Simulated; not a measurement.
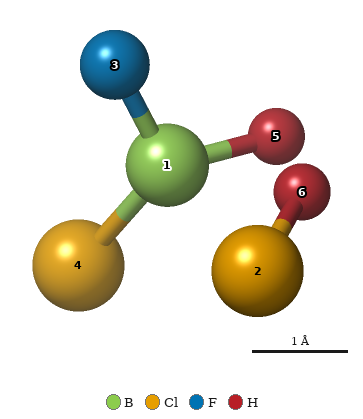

The structure as given in the input (ball-and-stick view, seen at a tilt; atoms are numbered from 1 in the order of the input). Bond lengths as drawn: B–Cl 1.76 Å, B–F 1.32 Å, B–H 1.31 Å and Cl–H 1.53 Å.

**Run report: BH₂Cl₂F, molecular dynamics (part 1 of 3)**

BH₂Cl₂F, computed with RKS PBE0/def2-SVP.

It belongs to a series of runs on one base structure; here: dynamics from the highest image of the converged band. Figures and captions count atoms from 1; the log counts them from 0 in places.

## Log
```
Engine: dft, aarch64-unknown-linux-gnu
Functional definition: PBE0
  parameter a = 0.25
  parameter kappa = 0.804
  parameter beta = 0.06672455060314922
  exchange = (1 - a)*pbe_x(kappa = kappa, mu = beta*pi^2/3) + a*exact_x
  correlation = pbe_c(beta = beta)
758 factors; integrals over basis functions are off by at most 4.5e-4 eV
mean field evaluation 1: about -28449.4755 eV, gradient 2.4e1 eV
mean field evaluation 2: about -28448.6134 eV, gradient 3.5e1 eV
mean field evaluation 4: about -28450.4101 eV, gradient 4.7e-1 eV
mean field evaluation 8: about -28450.4555 eV, gradient 4.3e-2 eV
mean field evaluation 16: about -28450.4555 eV, gradient 3.3e-5 eV
mean field -28450.45547611 eV, -1045.5349543359 hartree, gradient 3.3e-5 eV, S^2 0.000000; 0 other end points of the search recorded, 0 dependent functions left out
the calculation of the forces begins
reference -28450.45549440 eV, -1045.5349550078 hartree; 25, 25 occupied and 49, 49 virtual orbitals, 758 factors
md step     0: t =     0.00 fs  T =   100.0 K  F+E_penalty+E_count = -28450.45547611 eV  E_kin = 0.051704 eV  conserved = -28450.40377211 eV  (25 SCF iters)
these checks for a lower state are left out or cut short: starts, cluster_reference, orbital_swaps, neighbouring_geometries, increment
758 factors; integrals over basis functions are off by at most 4.5e-4 eV
mean field -28450.45488365 eV, -1045.5349325633 hartree, gradient 7.4e-6 eV, S^2 0.000000; 0 other end points of the search recorded, 0 dependent functions left out
the calculation of the forces begins
reference -28450.45490194 eV, -1045.5349332353 hartree; 25, 25 occupied and 49, 49 virtual orbitals, 758 factors
md step     1: t =     0.50 fs  T =    98.9 K  F+E_penalty+E_count = -28450.45488365 eV  E_kin = 0.051114 eV  conserved = -28450.40376974 eV  (24 SCF iters)
[... from here on the SCF iterations and repeated set-up lines of each step are left out, up to the last step ...]
md step     2: t =     1.00 fs  T =    95.5 K  F+E_penalty+E_count = -28450.45315001 eV  E_kin = 0.049388 eV  conserved = -28450.40376225 eV  (24 SCF iters)
md step     3: t =     1.50 fs  T =    90.2 K  F+E_penalty+E_count = -28450.45039507 eV  E_kin = 0.046645 eV  conserved = -28450.40375027 eV  (24 SCF iters)
md step     4: t =     2.00 fs  T =    83.3 K  F+E_penalty+E_count = -28450.44680982 eV  E_kin = 0.043075 eV  conserved = -28450.40373477 eV  (23 SCF iters)
md step     5: t =     2.50 fs  T =    75.3 K  F+E_penalty+E_count = -28450.44264078 eV  E_kin = 0.038924 eV  conserved = -28450.40371703 eV  (24 SCF iters)
md step     6: t =     3.00 fs  T =    66.7 K  F+E_penalty+E_count = -28450.43817005 eV  E_kin = 0.034472 eV  conserved = -28450.40369845 eV  (24 SCF iters)
md step     7: t =     3.50 fs  T =    58.0 K  F+E_penalty+E_count = -28450.43369301 eV  E_kin = 0.030013 eV  conserved = -28450.40368046 eV  (23 SCF iters)
md step     8: t =     4.00 fs  T =    50.0 K  F+E_penalty+E_count = -28450.42949545 eV  E_kin = 0.025831 eV  conserved = -28450.40366443 eV  (23 SCF iters)
md step     9: t =     4.50 fs  T =    42.9 K  F+E_penalty+E_count = -28450.42583210 eV  E_kin = 0.022181 eV  conserved = -28450.40365150 eV  (23 SCF iters)
md step    10: t =     5.00 fs  T =    37.3 K  F+E_penalty+E_count = -28450.42290831 eV  E_kin = 0.019266 eV  conserved = -28450.40364264 eV  (23 SCF iters)
md step    11: t =     5.50 fs  T =    33.3 K  F+E_penalty+E_count = -28450.42086586 eV  E_kin = 0.017228 eV  conserved = -28450.40363821 eV  (23 SCF iters)
md step    12: t =     6.00 fs  T =    31.2 K  F+E_penalty+E_count = -28450.41977517 eV  E_kin = 0.016137 eV  conserved = -28450.40363841 eV  (23 SCF iters)
md step    13: t =     6.50 fs  T =    30.9 K  F+E_penalty+E_count = -28450.41963278 eV  E_kin = 0.015990 eV  conserved = -28450.40364304 eV  (24 SCF iters)
md step    14: t =     7.00 fs  T =    32.3 K  F+E_penalty+E_count = -28450.42036563 eV  E_kin = 0.016714 eV  conserved = -28450.40365160 eV  (23 SCF iters)
md step    15: t =     7.50 fs  T =    35.2 K  F+E_penalty+E_count = -28450.42184033 eV  E_kin = 0.018177 eV  conserved = -28450.40366290 eV  (23 SCF iters)
md step    16: t =     8.00 fs  T =    39.1 K  F+E_penalty+E_count = -28450.42387880 eV  E_kin = 0.020203 eV  conserved = -28450.40367591 eV  (23 SCF iters)
md step    17: t =     8.50 fs  T =    43.7 K  F+E_penalty+E_count = -28450.42627616 eV  E_kin = 0.022587 eV  conserved = -28450.40368938 eV  (23 SCF iters)
md step    18: t =     9.00 fs  T =    48.6 K  F+E_penalty+E_count = -28450.42882121 eV  E_kin = 0.025119 eV  conserved = -28450.40370200 eV  (23 SCF iters)
md step    19: t =     9.50 fs  T =    53.4 K  F+E_penalty+E_count = -28450.43131703 eV  E_kin = 0.027604 eV  conserved = -28450.40371255 eV  (23 SCF iters)
md step    20: t =    10.00 fs  T =    57.8 K  F+E_penalty+E_count = -28450.43359994 eV  E_kin = 0.029880 eV  conserved = -28450.40372008 eV  (23 SCF iters)
md step    21: t =    10.50 fs  T =    61.6 K  F+E_penalty+E_count = -28450.43555482 eV  E_kin = 0.031831 eV  conserved = -28450.40372394 eV  (26 SCF iters)
md step    22: t =    11.00 fs  T =    64.6 K  F+E_penalty+E_count = -28450.43712544 eV  E_kin = 0.033402 eV  conserved = -28450.40372376 eV  (23 SCF iters)
md step    23: t =    11.50 fs  T =    66.9 K  F+E_penalty+E_count = -28450.43831915 eV  E_kin = 0.034600 eV  conserved = -28450.40371961 eV  (23 SCF iters)
md step    24: t =    12.00 fs  T =    68.6 K  F+E_penalty+E_count = -28450.43920517 eV  E_kin = 0.035493 eV  conserved = -28450.40371211 eV  (23 SCF iters)
md step    25: t =    12.50 fs  T =    70.0 K  F+E_penalty+E_count = -28450.43990678 eV  E_kin = 0.036205 eV  conserved = -28450.40370216 eV  (23 SCF iters)
md step    26: t =    13.00 fs  T =    71.4 K  F+E_penalty+E_count = -28450.44058808 eV  E_kin = 0.036898 eV  conserved = -28450.40369040 eV  (23 SCF iters)
md step    27: t =    13.50 fs  T =    73.0 K  F+E_penalty+E_count = -28450.44143898 eV  E_kin = 0.037761 eV  conserved = -28450.40367812 eV  (23 SCF iters)
md step    28: t =    14.00 fs  T =    75.4 K  F+E_penalty+E_count = -28450.44265695 eV  E_kin = 0.038991 eV  conserved = -28450.40366638 eV  (23 SCF iters)
md step    29: t =    14.50 fs  T =    78.9 K  F+E_penalty+E_count = -28450.44443030 eV  E_kin = 0.040774 eV  conserved = -28450.40365611 eV  (23 SCF iters)
md step    30: t =    15.00 fs  T =    83.7 K  F+E_penalty+E_count = -28450.44692378 eV  E_kin = 0.043276 eV  conserved = -28450.40364794 eV  (23 SCF iters)
md step    31: t =    15.50 fs  T =    90.2 K  F+E_penalty+E_count = -28450.45026824 eV  E_kin = 0.046626 eV  conserved = -28450.40364219 eV  (23 SCF iters)
md step    32: t =    16.00 fs  T =    98.5 K  F+E_penalty+E_count = -28450.45455556 eV  E_kin = 0.050917 eV  conserved = -28450.40363884 eV  (23 SCF iters)
md step    33: t =    16.50 fs  T =   108.7 K  F+E_penalty+E_count = -28450.45983881 eV  E_kin = 0.056201 eV  conserved = -28450.40363753 eV  (23 SCF iters)
md step    34: t =    17.00 fs  T =   120.9 K  F+E_penalty+E_count = -28450.46613769 eV  E_kin = 0.062500 eV  conserved = -28450.40363767 eV  (24 SCF iters)
md step    35: t =    17.50 fs  T =   135.0 K  F+E_penalty+E_count = -28450.47344804 eV  E_kin = 0.069810 eV  conserved = -28450.40363846 eV  (24 SCF iters)
md step    36: t =    18.00 fs  T =   151.1 K  F+E_penalty+E_count = -28450.48175414 eV  E_kin = 0.078115 eV  conserved = -28450.40363897 eV  (24 SCF iters)
md step    37: t =    18.50 fs  T =   169.0 K  F+E_penalty+E_count = -28450.49104215 eV  E_kin = 0.087404 eV  conserved = -28450.40363861 eV  (23 SCF iters)
md step    38: t =    19.00 fs  T =   188.9 K  F+E_penalty+E_count = -28450.50131183 eV  E_kin = 0.097675 eV  conserved = -28450.40363672 eV  (31 SCF iters)
md step    39: t =    19.50 fs  T =   210.7 K  F+E_penalty+E_count = -28450.51258592 eV  E_kin = 0.108953 eV  conserved = -28450.40363307 eV  (31 SCF iters)
md step    40: t =    20.00 fs  T =   234.6 K  F+E_penalty+E_count = -28450.52491409 eV  E_kin = 0.121286 eV  conserved = -28450.40362787 eV  (30 SCF iters)
md step    41: t =    20.50 fs  T =   260.6 K  F+E_penalty+E_count = -28450.53837046 eV  E_kin = 0.134749 eV  conserved = -28450.40362183 eV  (30 SCF iters)
md step    42: t =    21.00 fs  T =   289.0 K  F+E_penalty+E_count = -28450.55304347 eV  E_kin = 0.149427 eV  conserved = -28450.40361604 eV  (26 SCF iters)
md step    43: t =    21.50 fs  T =   319.9 K  F+E_penalty+E_count = -28450.56901858 eV  E_kin = 0.165406 eV  conserved = -28450.40361243 eV  (30 SCF iters)
md step    44: t =    22.00 fs  T =   353.4 K  F+E_penalty+E_count = -28450.58635329 eV  E_kin = 0.182740 eV  conserved = -28450.40361284 eV  (30 SCF iters)
md step    45: t =    22.50 fs  T =   389.6 K  F+E_penalty+E_count = -28450.60504988 eV  E_kin = 0.201431 eV  conserved = -28450.40361916 eV  (30 SCF iters)
md step    46: t =    23.00 fs  T =   428.2 K  F+E_penalty+E_count = -28450.62502901 eV  E_kin = 0.221397 eV  conserved = -28450.40363233 eV  (30 SCF iters)
md step    47: t =    23.50 fs  T =   468.9 K  F+E_penalty+E_count = -28450.64611427 eV  E_kin = 0.242462 eV  conserved = -28450.40365254 eV  (30 SCF iters)
md step    48: t =    24.00 fs  T =   511.3 K  F+E_penalty+E_count = -28450.66803364 eV  E_kin = 0.264356 eV  conserved = -28450.40367744 eV  (30 SCF iters)
md step    49: t =    24.50 fs  T =   554.6 K  F+E_penalty+E_count = -28450.69045119 eV  E_kin = 0.286747 eV  conserved = -28450.40370379 eV  (30 SCF iters)
md step    50: t =    25.00 fs  T =   598.2 K  F+E_penalty+E_count = -28450.71302410 eV  E_kin = 0.309299 eV  conserved = -28450.40372524 eV  (30 SCF iters)
md step    51: t =    25.50 fs  T =   641.6 K  F+E_penalty+E_count = -28450.73548610 eV  E_kin = 0.331750 eV  conserved = -28450.40373631 eV  (30 SCF iters)
md step    52: t =    26.00 fs  T =   684.7 K  F+E_penalty+E_count = -28450.75772607 eV  E_kin = 0.353992 eV  conserved = -28450.40373398 eV  (30 SCF iters)
md step    53: t =    26.50 fs  T =   727.4 K  F+E_penalty+E_count = -28450.77983073 eV  E_kin = 0.376111 eV  conserved = -28450.40371927 eV  (30 SCF iters)
md step    54: t =    27.00 fs  T =   770.5 K  F+E_penalty+E_count = -28450.80205962 eV  E_kin = 0.398360 eV  conserved = -28450.40369939 eV  (30 SCF iters)
md step    55: t =    27.50 fs  T =   814.3 K  F+E_penalty+E_count = -28450.82473601 eV  E_kin = 0.421051 eV  conserved = -28450.40368534 eV  (30 SCF iters)
md step    56: t =    28.00 fs  T =   859.5 K  F+E_penalty+E_count = -28450.84808339 eV  E_kin = 0.444395 eV  conserved = -28450.40368800 eV  (29 SCF iters)
md step    57: t =    28.50 fs  T =   905.8 K  F+E_penalty+E_count = -28450.87206992 eV  E_kin = 0.468357 eV  conserved = -28450.40371284 eV  (29 SCF iters)
md step    58: t =    29.00 fs  T =   952.7 K  F+E_penalty+E_count = -28450.89633610 eV  E_kin = 0.492579 eV  conserved = -28450.40375669 eV  (29 SCF iters)
md step    59: t =    29.50 fs  T =   998.8 K  F+E_penalty+E_count = -28450.92024977 eV  E_kin = 0.516441 eV  conserved = -28450.40380885 eV  (30 SCF iters)
md step    60: t =    30.00 fs  T =  1042.9 K  F+E_penalty+E_count = -28450.94307299 eV  E_kin = 0.539218 eV  conserved = -28450.40385537 eV  (26 SCF iters)
md step    61: t =    30.50 fs  T =  1083.6 K  F+E_penalty+E_count = -28450.96417388 eV  E_kin = 0.560289 eV  conserved = -28450.40388475 eV  (29 SCF iters)
md step    62: t =    31.00 fs  T =  1120.4 K  F+E_penalty+E_count = -28450.98319987 eV  E_kin = 0.579308 eV  conserved = -28450.40389163 eV  (29 SCF iters)
md step    63: t =    31.50 fs  T =  1153.3 K  F+E_penalty+E_count = -28451.00015533 eV  E_kin = 0.596277 eV  conserved = -28450.40387799 eV  (29 SCF iters)
md step    64: t =    32.00 fs  T =  1182.7 K  F+E_penalty+E_count = -28451.01536987 eV  E_kin = 0.611519 eV  conserved = -28450.40385051 eV  (29 SCF iters)
md step    65: t =    32.50 fs  T =  1209.9 K  F+E_penalty+E_count = -28451.02938688 eV  E_kin = 0.625569 eV  conserved = -28450.40381824 eV  (29 SCF iters)
md step    66: t =    33.00 fs  T =  1235.9 K  F+E_penalty+E_count = -28451.04281422 eV  E_kin = 0.639024 eV  conserved = -28450.40378976 eV  (29 SCF iters)
md step    67: t =    33.50 fs  T =  1261.8 K  F+E_penalty+E_count = -28451.05617804 eV  E_kin = 0.652406 eV  conserved = -28450.40377232 eV  (30 SCF iters)
md step    68: t =    34.00 fs  T =  1288.2 K  F+E_penalty+E_count = -28451.06980292 eV  E_kin = 0.666032 eV  conserved = -28450.40377049 eV  (29 SCF iters)
md step    69: t =    34.50 fs  T =  1315.1 K  F+E_penalty+E_count = -28451.08373662 eV  E_kin = 0.679952 eV  conserved = -28450.40378505 eV  (29 SCF iters)
md step    70: t =    35.00 fs  T =  1342.1 K  F+E_penalty+E_count = -28451.09773583 eV  E_kin = 0.693924 eV  conserved = -28450.40381226 eV  (29 SCF iters)
md step    71: t =    35.50 fs  T =  1368.3 K  F+E_penalty+E_count = -28451.11132065 eV  E_kin = 0.707476 eV  conserved = -28450.40384510 eV  (29 SCF iters)
md step    72: t =    36.00 fs  T =  1392.6 K  F+E_penalty+E_count = -28451.12388311 eV  E_kin = 0.720008 eV  conserved = -28450.40387524 eV  (29 SCF iters)
md step    73: t =    36.50 fs  T =  1413.7 K  F+E_penalty+E_count = -28451.13482341 eV  E_kin = 0.730929 eV  conserved = -28450.40389443 eV  (29 SCF iters)
md step    74: t =    37.00 fs  T =  1430.8 K  F+E_penalty+E_count = -28451.14368967 eV  E_kin = 0.739794 eV  conserved = -28450.40389570 eV  (29 SCF iters)
md step    75: t =    37.50 fs  T =  1443.6 K  F+E_penalty+E_count = -28451.15029441 eV  E_kin = 0.746418 eV  conserved = -28450.40387625 eV  (29 SCF iters)
md step    76: t =    38.00 fs  T =  1452.4 K  F+E_penalty+E_count = -28451.15476435 eV  E_kin = 0.750924 eV  conserved = -28450.40384062 eV  (29 SCF iters)
md step    77: t =    38.50 fs  T =  1457.7 K  F+E_penalty+E_count = -28451.15748503 eV  E_kin = 0.753685 eV  conserved = -28450.40380006 eV  (29 SCF iters)
md step    78: t =    39.00 fs  T =  1460.6 K  F+E_penalty+E_count = -28451.15894949 eV  E_kin = 0.755182 eV  conserved = -28450.40376750 eV  (25 SCF iters)
md step    79: t =    39.50 fs  T =  1461.8 K  F+E_penalty+E_count = -28451.15957547 eV  E_kin = 0.755823 eV  conserved = -28450.40375267 eV  (29 SCF iters)
md step    80: t =    40.00 fs  T =  1461.8 K  F+E_penalty+E_count = -28451.15956671 eV  E_kin = 0.755808 eV  conserved = -28450.40375833 eV  (29 SCF iters)
md step    81: t =    40.50 fs  T =  1460.4 K  F+E_penalty+E_count = -28451.15887540 eV  E_kin = 0.755096 eV  conserved = -28450.40377892 eV  (29 SCF iters)
md step    82: t =    41.00 fs  T =  1457.3 K  F+E_penalty+E_count = -28451.15728393 eV  E_kin = 0.753481 eV  conserved = -28450.40380282 eV  (29 SCF iters)
md step    83: t =    41.50 fs  T =  1452.0 K  F+E_penalty+E_count = -28451.15457042 eV  E_kin = 0.750753 eV  conserved = -28450.40381761 eV  (29 SCF iters)
md step    84: t =    42.00 fs  T =  1444.5 K  F+E_penalty+E_count = -28451.15068124 eV  E_kin = 0.746866 eV  conserved = -28450.40381558 eV  (29 SCF iters)
md step    85: t =    42.50 fs  T =  1435.2 K  F+E_penalty+E_count = -28451.14583461 eV  E_kin = 0.742039 eV  conserved = -28450.40379578 eV  (29 SCF iters)
md step    86: t =    43.00 fs  T =  1425.0 K  F+E_penalty+E_count = -28451.14052344 eV  E_kin = 0.736761 eV  conserved = -28450.40376289 eV  (29 SCF iters)
md step    87: t =    43.50 fs  T =  1415.2 K  F+E_penalty+E_count = -28451.13542913 eV  E_kin = 0.731704 eV  conserved = -28450.40372515 eV  (29 SCF iters)
md step    88: t =    44.00 fs  T =  1407.2 K  F+E_penalty+E_count = -28451.13128277 eV  E_kin = 0.727591 eV  conserved = -28450.40369162 eV  (29 SCF iters)
md step    89: t =    44.50 fs  T =  1402.3 K  F+E_penalty+E_count = -28451.12871698 eV  E_kin = 0.725047 eV  conserved = -28450.40366959 eV  (29 SCF iters)
md step    90: t =    45.00 fs  T =  1401.2 K  F+E_penalty+E_count = -28451.12814592 eV  E_kin = 0.724483 eV  conserved = -28450.40366321 eV  (29 SCF iters)
md step    91: t =    45.50 fs  T =  1404.2 K  F+E_penalty+E_count = -28451.12969442 eV  E_kin = 0.726021 eV  conserved = -28450.40367302 eV  (29 SCF iters)
md step    92: t =    46.00 fs  T =  1410.9 K  F+E_penalty+E_count = -28451.13318408 eV  E_kin = 0.729487 eV  conserved = -28450.40369714 eV  (29 SCF iters)
md step    93: t =    46.50 fs  T =  1420.5 K  F+E_penalty+E_count = -28451.13817056 eV  E_kin = 0.734440 eV  conserved = -28450.40373009 eV  (29 SCF iters)
md step    94: t =    47.00 fs  T =  1431.7 K  F+E_penalty+E_count = -28451.14403138 eV  E_kin = 0.740267 eV  conserved = -28450.40376435 eV  (29 SCF iters)
md step    95: t =    47.50 fs  T =  1443.4 K  F+E_penalty+E_count = -28451.15008990 eV  E_kin = 0.746299 eV  conserved = -28450.40379118 eV  (29 SCF iters)
md step    96: t =    48.00 fs  T =  1454.3 K  F+E_penalty+E_count = -28451.15575853 eV  E_kin = 0.751956 eV  conserved = -28450.40380269 eV  (25 SCF iters)
```

Run time: the PBE0/def2-SVP dynamics run behind this (6 atoms in its input) needed 8 min of wall time on one thread of Arm Neoverse V2, with a peak memory of 0.13 GiB. The command was `dft run input.yaml --threads 1 --pin off --max-ram 2048MiB --backend cpu --events-out ev --progress --plain --runs-dir out`. The host was shared, so the time is rough. The program was a development build.
